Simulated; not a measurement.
# Cu30CO2 slab, Cu30 slab: relaxing the atoms and nudged elastic band, part 2 of 3

Aim: for Cu30CO2 slab, Cu30 slab, 4 runs in a chain (relaxing the atoms and nudged elastic band).

DFT PBE, scalar-relativistic, plane waves, PAW. Earlier steps stand in the parts before.

## 3. Relaxing the atoms

Input file input.yaml:

```yaml
crystal:
  lattice:
    - [7.23, 0.0, 0.0]
    - [0.0, 7.668573042, 0.0]
    - [0.0, 0.0, 22.112382028]
  atoms:
    - { symbol: Cu, position: [0.0, 0.0, 0.3844000158] }
    - { symbol: Cu, position: [0.5, 0.0, 0.3844000158] }
    - { symbol: Cu, position: [0.0, 0.3333333333, 0.3844000158] }
    - { symbol: Cu, position: [0.5, 0.3333333333, 0.3844000158] }
    - { symbol: Cu, position: [0.0, 0.6666666667, 0.3844000158] }
    - { symbol: Cu, position: [0.5, 0.6666666667, 0.3844000158] }
    - { symbol: Cu, position: [0.25, 0.1666666667, 0.4422000079] }
    - { symbol: Cu, position: [0.75, 0.1666666667, 0.4422000079] }
    - { symbol: Cu, position: [0.25, 0.5, 0.4422000079] }
    - { symbol: Cu, position: [0.75, 0.5, 0.4422000079] }
    - { symbol: Cu, position: [0.25, 0.8333333333, 0.4422000079] }
    - { symbol: Cu, position: [0.75, 0.8333333333, 0.4422000079] }
    - { symbol: Cu, position: [0.0, 0.0, 0.5] }
    - { symbol: Cu, position: [0.5, 0.0, 0.5] }
    - { symbol: Cu, position: [0.0, 0.3333333333, 0.5] }
    - { symbol: Cu, position: [0.5, 0.3333333333, 0.5] }
    - { symbol: Cu, position: [0.0, 0.6666666667, 0.5] }
    - { symbol: Cu, position: [0.5, 0.6666666667, 0.5] }
    - { symbol: Cu, position: [0.25, 0.1666666667, 0.5577999921] }
    - { symbol: Cu, position: [0.75, 0.1666666667, 0.5577999921] }
    - { symbol: Cu, position: [0.25, 0.5, 0.5577999921] }
    - { symbol: Cu, position: [0.75, 0.5, 0.5577999921] }
    - { symbol: Cu, position: [0.25, 0.8333333333, 0.5577999921] }
    - { symbol: Cu, position: [0.75, 0.8333333333, 0.5577999921] }
    - { symbol: Cu, position: [0.0, 0.0, 0.6155999842] }
    - { symbol: Cu, position: [0.5, 0.0, 0.6155999842] }
    - { symbol: Cu, position: [0.0, 0.3333333333, 0.6155999842] }
    - { symbol: Cu, position: [0.5, 0.3333333333, 0.6155999842] }
    - { symbol: Cu, position: [0.0, 0.6666666667, 0.6155999842] }
    - { symbol: Cu, position: [0.5, 0.6666666667, 0.6155999842] }
    - { symbol: C, position: [0.0, 0.3333333333, 0.7001679877] }
    - { symbol: O, position: [0.0, 0.3333333333, 0.752627284] }
    - { symbol: O, position: [0.14, 0.8333333333, 0.6404729264] }
scf:
  occupations: { method: gaussian, width: 0.1 }
output:
  forces: true
hamiltonian:
  xc: pbe
kpoints:
  mp_grid: { grid: [4, 4, 1] }
efield:
  axis: 3
  dipole_correction: true
relax:
  f_tol: 0.02
  max_steps: 80
  constraints: [{ sites: [0, 1, 2, 3, 4, 5, 6, 7, 8, 9, 10, 11] }]
```

Run with:

```bash
$ dft run input.yaml --threads 8 --pin off --max-ram 18432MiB --backend cpu --events-out ev --progress --plain --runs-dir out
```

The log of the run:

```text
Warning: RAYON_NUM_THREADS=8 ignored (pool sized by the plan → 8); use --threads N
Engine: dft, aarch64-unknown-linux-gnu
Pseudopotentials: kind: paw
Pseudopotential: Cu, paw, valence charge 19, recommended cutoff 420 eV (normal), Cu.paw
Pseudopotential: C, paw, valence charge 4, recommended cutoff 420 eV (normal), C.paw
Pseudopotential: O, paw, valence charge 6, recommended cutoff 420 eV (normal), O.paw
Functional definition: PBE
  parameter kappa = 0.804
  parameter beta = 0.06672455060314922
  exchange = pbe_x(kappa = kappa, mu = beta*pi^2/3)
  correlation = pbe_c(beta = beta)
Crystal: 33 atoms, lattice volume = 1225.994 Å³
Basis set: ecut = 420 eV, 23941 PW (Γ), exchange–correlation on 100×108×300 points (8 copies of the dense FFT grid, shifted against one another)
Bands: 352, of which v1, the nominal top of the filled ones, is band 293 counted from 1 (292 counted from 0)
Symmetry: 2 space group operations
Space group: Pm (ITA 6), of the structure as read, at distance tolerance 1.1e-4 Å
k-points: 9 of 16 (time reversal used)
Non-local potential: Cu, projectors of the file, l = 0: 3, l = 1: 2, l = 2: 3, l = 3: 1
Non-local potential: C, projectors of the file, l = 0: 2, l = 1: 2, l = 2: 1
Non-local potential: O, projectors of the file, l = 0: 2, l = 1: 2, l = 2: 1
PAW form: soft (Blöchl's): semilocal exchange-correlation on the pseudo side does not see the compensation charge
PAW one-centre angular grid: Cu, 590 points (default); XC on 64 Gauss nodes
PAW one-centre angular grid: C, 110 points (default); XC on 64 Gauss nodes
PAW one-centre angular grid: O, 110 points (default); XC on 64 Gauss nodes
Initial density: superposition of atomic densities (neutral atoms: chi_scale 0, normalization atom), corrected by the library's trained network
Initial wavefunctions: pseudopotential atomic-orbital guess
Functional: x = pbe(κ = 0.804, μ = 0.2195149727645171), c = pbe(β = 0.06672455060314922)
SCF iter   1: F=—  HF=-200127.727021 eV  |F-HF|=—  |Δ(HF+E_count)|=         —  Δρ=4.01e-3  dr2=6.75e-1  ethr=1.77e-3  p=-0.222 e·Å  D=-3.28e-2 V/Å  ΔV_dip=0.73 eV  dr2_dipole=2.23e-1  V_vac-E_F(+/−)=4.90/4.18 eV  ⟨swp⟩=8.2  Hψ=14534  notcnv=0  defer=283
efield: sawtooth ramp at fractional position 0.0185 (placed from the atoms, in the widest stretch of the axis that holds none; the zero of the levels goes with the place), width 0.1000; the density the first Hamiltonian is built on has a dipole p = -0.222 e·Å; the dipole correction subtracts the counter field D = -3.28e-2 V/Å, which shifts the + side's vacuum level by +0.73 eV against the − side's; the planar-averaged density in the ramp window peaks in size at 3.5e-5 e/Å³
preconditioner: auto → LDOS  [metal: Δε(μ)=0.048 eV  Ē_g=7.923 eV  σ=0.100 eV  W_gap=0.26  n_scr=284 (ndim 8)  ℏωp=19.7 eV  f_vac=0.631  D(μ)=16.14/eV (n_scr^D=74)  β→1.0]
SCF iter   2: F=—  HF=-200127.711786 eV  |F-HF|=—  |Δ(HF+E_count)|=   1.52e-2  Δρ=4.17e-3  dr2=1.46e-1  ethr=1.15e-4  p=-0.085 e·Å  D=-1.25e-2 V/Å  ΔV_dip=0.28 eV  dr2_dipole=9.33e-5  V_vac-E_F(+/−)=4.66/4.38 eV  ⟨swp⟩=2.1  Hψ=5074  notcnv=0  defer=435
SCF iter   3: F=—  HF=-200127.703452 eV  |F-HF|=—  |Δ(HF+E_count)|=   8.33e-3  Δρ=2.57e-3  dr2=6.09e-2  ethr=2.49e-5  p=-0.094 e·Å  D=-1.39e-2 V/Å  ΔV_dip=0.31 eV  dr2_dipole=5.52e-3  V_vac-E_F(+/−)=4.67/4.36 eV  ⟨swp⟩=2.0  Hψ=5220  notcnv=0  defer=435
SCF iter   4: F=—  HF=-200127.696811 eV  |F-HF|=—  |Δ(HF+E_count)|=   6.64e-3  Δρ=9.22e-4  dr2=1.48e-2  ethr=1.04e-5  p=-0.090 e·Å  D=-1.33e-2 V/Å  ΔV_dip=0.29 eV  dr2_dipole=2.56e-3  V_vac-E_F(+/−)=4.65/4.36 eV  ⟨swp⟩=2.0  Hψ=4197  notcnv=0  defer=435
SCF iter   5: F=—  HF=-200127.695894 eV  |F-HF|=—  |Δ(HF+E_count)|=   9.18e-4  Δρ=4.49e-4  dr2=2.59e-3  ethr=2.53e-6  p=-0.085 e·Å  D=-1.25e-2 V/Å  ΔV_dip=0.28 eV  dr2_dipole=3.46e-4  V_vac-E_F(+/−)=4.65/4.37 eV  ⟨swp⟩=2.0  Hψ=5126  notcnv=0  defer=435
SCF iter   6: F=—  HF=-200127.695578 eV  |F-HF|=—  |Δ(HF+E_count)|=   3.16e-4  Δρ=1.05e-4  dr2=3.66e-4  ethr=4.42e-7  p=-0.082 e·Å  D=-1.20e-2 V/Å  ΔV_dip=0.27 eV  dr2_dipole=5.06e-5  V_vac-E_F(+/−)=4.64/4.38 eV  ⟨swp⟩=2.0  Hψ=4302  notcnv=0  defer=405
SCF iter   7: F=—  HF=-200127.695792 eV  |F-HF|=—  |Δ(HF+E_count)|=   2.14e-4  Δρ=1.19e-4  dr2=1.37e-4  ethr=6.25e-8  p=-0.081 e·Å  D=-1.20e-2 V/Å  ΔV_dip=0.27 eV  dr2_dipole=4.41e-6  V_vac-E_F(+/−)=4.65/4.38 eV  ⟨swp⟩=2.0  Hψ=4330  notcnv=0  defer=380
SCF iter   8: F=—  HF=-200127.695790 eV  |F-HF|=—  |Δ(HF+E_count)|=   2.07e-6  Δρ=3.99e-5  dr2=2.17e-5  ethr=2.34e-8  p=-0.081 e·Å  D=-1.20e-2 V/Å  ΔV_dip=0.27 eV  dr2_dipole=3.73e-7  V_vac-E_F(+/−)=4.65/4.38 eV  ⟨swp⟩=2.0  Hψ=4155  notcnv=0  defer=380
SCF iter   9: F=-200127.695809 eV  HF=-200127.695800 eV  |F-HF|=9.23e-6  |Δ(HF+E_count)|=   1.02e-5  Δρ=1.47e-5  dr2=2.47e-6  ethr=1.71e-9  p=-0.081 e·Å  D=-1.20e-2 V/Å  ΔV_dip=0.27 eV  dr2_dipole=2.15e-7  V_vac-E_F(+/−)=4.65/4.38 eV  ⟨swp⟩=4.1  Hψ=10201  notcnv=0
SCF 1 converged in 9 iterations: F = -200127.695809 eV  dr2 = 2.47e-6
relax step   1: F+E_penalty+E_count = -200127.69580911 eV  Δ(F+E_penalty+E_count) = +0.000e0 eV  max|allowed force component| = 2.853e0 eV/Å  Δτ_max = 0.0000 Å  (9 SCF iters, dr2 threshold 1.00e-5 eV, accepted)
[... from here on, the SCF cycles and remarks between the steps are left out ...]
relax step   2: F+E_penalty+E_count = -200127.98279232 eV  Δ(F+E_penalty+E_count) = -2.870e-1 eV  max|allowed force component| = 1.804e0 eV/Å  Δτ_max = 0.0451 Å  (6 SCF iters, dr2 threshold 1.00e-4 eV, accepted)
relax step   3: F+E_penalty+E_count = -200128.19346310 eV  Δ(F+E_penalty+E_count) = -2.107e-1 eV  max|allowed force component| = 4.493e-1 eV/Å  Δτ_max = 0.0812 Å  (7 SCF iters, dr2 threshold 1.00e-4 eV, accepted)
relax step   4: F+E_penalty+E_count = -200128.20945786 eV  Δ(F+E_penalty+E_count) = -1.599e-2 eV  max|allowed force component| = 7.566e-2 eV/Å  Δτ_max = 0.0778 Å  (8 SCF iters, dr2 threshold 1.26e-5 eV, accepted)
relax step   5: F+E_penalty+E_count = -200128.21188803 eV  Δ(F+E_penalty+E_count) = -2.430e-3 eV  max|allowed force component| = 2.197e-2 eV/Å  Δτ_max = 0.0373 Å  (9 SCF iters, accepted)
relax step   6: F+E_penalty+E_count = -200128.21211716 eV  Δ(F+E_penalty+E_count) = -2.291e-4 eV  max|allowed force component| = 9.984e-3 eV/Å  Δτ_max = 0.0257 Å  (8 SCF iters, accepted)
relax step   7: F+E_penalty+E_count = -200128.21233243 eV  Δ(F+E_penalty+E_count) = -2.153e-4 eV  max|allowed force component| = 3.153e-2 eV/Å  Δτ_max = 0.0559 Å  (8 SCF iters, accepted)
relax step   8: F+E_penalty+E_count = -200128.21239553 eV  Δ(F+E_penalty+E_count) = -6.310e-5 eV  max|allowed force component| = 2.261e-2 eV/Å  Δτ_max = 0.0256 Å  (7 SCF iters, accepted)
relax step   9: F+E_penalty+E_count = -200128.21244445 eV  Δ(F+E_penalty+E_count) = -4.892e-5 eV  max|allowed force component| = 1.344e-2 eV/Å  Δτ_max = 0.0196 Å  (7 SCF iters, accepted)
SCF converged after 7 iterations
Free energy (F): -200128.212444 eV
Harris-Foulkes:  -200128.212444 eV  (|F-HF|=7.10e-8)
Internal energy: -200128.133976 eV  (E = F + TS)
E sigma→0 (E₀):  -200128.173210 eV
Entropy (-TS):   -0.078468 eV (-2.378 meV/atom)
Fermi energy:    1.885418 eV
Dipole field:    D = -0.014828 V/Å  (p = -0.100463 e·Å, saw-weighted, corrected)
Work function:   Φ+ = 4.7142 eV   Φ− = 4.3863 eV
Levels:          The Fermi level and band energies are counted from a zero that moves with the ramp; work functions are not
--- Per-component energies (eV) ---
  E_band       = -19284.684452
  E_kinetic    = 9411.243988
  E_local      = -1133251.209466  (includes V_loc(G=0)·N_el)
  E_nonlocal   = 11876.617272
  E_hartree    = 555045.645216
  E_xc         = -2852.113963
  E_vxc        = -3673.117597  (∫ρ·V_xc dr)
  E_paw        = -50352.131107  (= ΣΔE_a)
  E_vpaw       = -13727.504716  (= ΣTr[D̂ρ^β])
  E_aug_tail   = 0.012977  (compensation charges beyond the density's cutoff)
  E_efield     = 0.000745  (sawtooth field / dipole correction)
  E_vefield    = -12.044028  (∫n·V_field dr)
  E_ewald      = 409993.800363
  E_smearing   = -0.078468  (= −TS)
  E_closure    = 0.000000  (closes the sum)
  Σ components = -200128.212444   (vs F -200128.212444, Δ=0.00e0)
--- Forces (eV/Å), atoms counted from 1 ---
  atom   1  Cu     0.00302460    -0.00850277     0.33039248
  atom   2  Cu     0.01258851     0.00862729     0.31492557
  atom   3  Cu    -0.01572137    -0.00000000     0.50659186
  atom   4  Cu     0.01343291     0.00000000     0.29512165
  atom   5  Cu     0.00302460     0.00850277     0.33039248
  atom   6  Cu     0.01258851    -0.00862729     0.31492557
  atom   7  Cu    -0.06289240     0.02322403    -0.35878313
  atom   8  Cu     0.04749029     0.04361420    -0.38839969
  atom   9  Cu    -0.06289240    -0.02322403    -0.35878313
  atom  10  Cu     0.04749029    -0.04361420    -0.38839969
  atom  11  Cu    -0.05184108     0.00000000    -0.23968398
  atom  12  Cu     0.05565566    -0.00000000    -0.35947158
  atom  13  Cu     0.00027443     0.00023021     0.00028866
  atom  14  Cu    -0.00085007    -0.00018284    -0.00100138
  atom  15  Cu     0.00006492    -0.00000000     0.00109044
  atom  16  Cu    -0.00003182    -0.00000000    -0.00084134
  atom  17  Cu     0.00027443    -0.00023021     0.00028866
  atom  18  Cu    -0.00085007     0.00018284    -0.00100138
  atom  19  Cu    -0.00133099     0.00014153     0.00049733
  atom  20  Cu     0.00101396     0.00016848    -0.00024157
  atom  21  Cu    -0.00133099    -0.00014153     0.00049733
  atom  22  Cu     0.00101396    -0.00016848    -0.00024157
  atom  23  Cu    -0.00046770    -0.00000000     0.00168484
  atom  24  Cu     0.00108161     0.00000000     0.00006428
  atom  25  Cu    -0.00097414     0.00131797    -0.00092490
  atom  26  Cu     0.00040235     0.00021562     0.00130475
  atom  27  Cu     0.00534488     0.00000000     0.00159177
  atom  28  Cu    -0.00003367     0.00000000     0.00101433
  atom  29  Cu    -0.00097414    -0.00131797    -0.00092490
  atom  30  Cu     0.00040235    -0.00021562     0.00130475
  atom  31  C     -0.01344065     0.00000000     0.00922807
  atom  32  O      0.00703745     0.00000000    -0.01090209
  atom  33  O      0.00136870    -0.00000000    -0.00161660
  max |Σ_I F_I| component: 5.71e-5 eV/Å
--- Relaxed structure (9 steps of the walk, 9 accepted, 0 SCFs on fresh bases) ---
  F+E_penalty+E_count = -200128.21244445 eV   max|allowed force component| = 1.344e-2 eV/Å
  atoms:
    - { symbol: Cu, position: [0.0, -1.6666662999204558e-11, 0.3844000157999999] }
    - { symbol: Cu, position: [0.49999999999999994, -1.6666662999204558e-11, 0.3844000157999999] }
    - { symbol: Cu, position: [0.0, 0.3333333333333333, 0.3844000157999999] }
    - { symbol: Cu, position: [0.49999999999999994, 0.3333333333333333, 0.3844000157999999] }
    - { symbol: Cu, position: [0.0, 0.6666666666833334, 0.3844000157999999] }
    - { symbol: Cu, position: [0.49999999999999994, 0.6666666666833334, 0.3844000157999999] }
    - { symbol: Cu, position: [0.24999999999999997, 0.16666666668333333, 0.44220000789999997] }
    - { symbol: Cu, position: [0.7499999999999999, 0.16666666668333333, 0.44220000789999997] }
    - { symbol: Cu, position: [0.24999999999999997, 0.4999999999833333, 0.44220000789999997] }
    - { symbol: Cu, position: [0.7499999999999999, 0.4999999999833333, 0.44220000789999997] }
    - { symbol: Cu, position: [0.24999999999999997, 0.8333333333333333, 0.44220000789999997] }
    - { symbol: Cu, position: [0.7499999999999999, 0.8333333333333333, 0.44220000789999997] }
    - { symbol: Cu, position: [0.0019882976073363626, 6.20613950136224e-6, 0.5005538908246714] }
    - { symbol: Cu, position: [0.49820552176892285, -0.0002959574203067545, 0.4998616594298801] }
    - { symbol: Cu, position: [0.0002834632284111423, 0.3333333333333333, 0.5034647924705388] }
    - { symbol: Cu, position: [0.5005884624425055, 0.3333333333333333, 0.499473436714767] }
    - { symbol: Cu, position: [0.0019882976073363626, 0.6666604605271654, 0.5005538908246714] }
    - { symbol: Cu, position: [0.49820552176892285, 0.6669626240869736, 0.4998616594298801] }
    - { symbol: Cu, position: [0.25110335256992616, 0.16869832824990136, 0.559618862409089] }
    - { symbol: Cu, position: [0.7510337838178407, 0.1655401577277974, 0.5590742546144069] }
    - { symbol: Cu, position: [0.25110335256992616, 0.4979683384167652, 0.559618862409089] }
    - { symbol: Cu, position: [0.7510337838178407, 0.5011265089388692, 0.5590742546144069] }
    - { symbol: Cu, position: [0.2577227808617509, 0.8333333333333333, 0.5617687313958597] }
    - { symbol: Cu, position: [0.7491153458666664, 0.8333333333333333, 0.5585493251146233] }
    - { symbol: Cu, position: [-0.00898644687946375, 0.006233636377890593, 0.615732058939762] }
    - { symbol: Cu, position: [0.5094368242809487, 0.0036160826834450172, 0.6136199326114024] }
    - { symbol: Cu, position: [-0.008409916091405328, 0.3333333333333333, 0.6191810374682798] }
    - { symbol: Cu, position: [0.5028951238094579, 0.3333333333333333, 0.6119256334578896] }
    - { symbol: Cu, position: [-0.008986446879463749, 0.660433030288776, 0.615732058939762] }
    - { symbol: Cu, position: [0.5094368242809487, 0.6630505839832218, 0.6136199326114024] }
    - { symbol: C, position: [0.01579396327212188, 0.3333333333333333, 0.7023549951553741] }
    - { symbol: O, position: [0.028962846728614634, 0.3333333333333333, 0.7540093166697717] }
    - { symbol: O, position: [0.15245055735778149, 0.8333333333333333, 0.64516958034413] }
```

Wall time 11 min (8 threads of Arm Neoverse V2, shared host); peak memory 12 GiB.

Step by step:

```csv
step,energy from step 1 (eV/cell),largest force component (eV/Å)
1,0.0000,2.8529
2,-0.2870,1.8039
3,-0.4977,0.4493
4,-0.5136,0.0757
5,-0.5161,0.0220
6,-0.5163,0.0100
7,-0.5165,0.0315
8,-0.5166,0.0226
9,-0.5166,0.0134
```

Step 1 is the start.

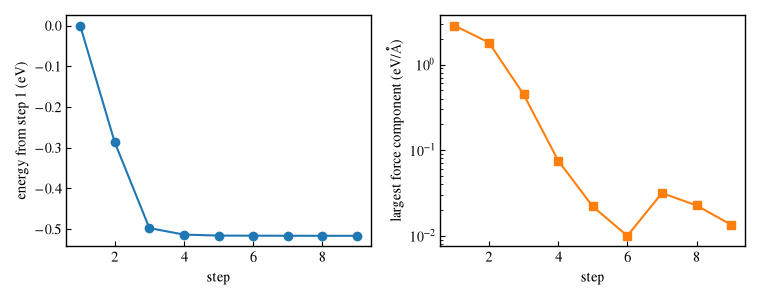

Energy and largest force along the relaxation.

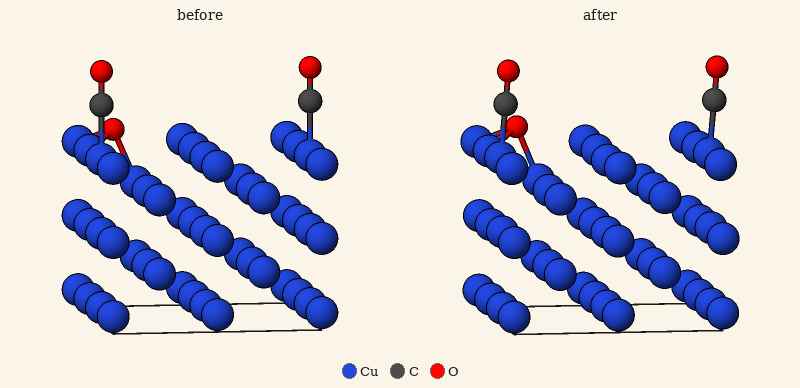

Before and after, at one scale.

[end of part 2 of 3]
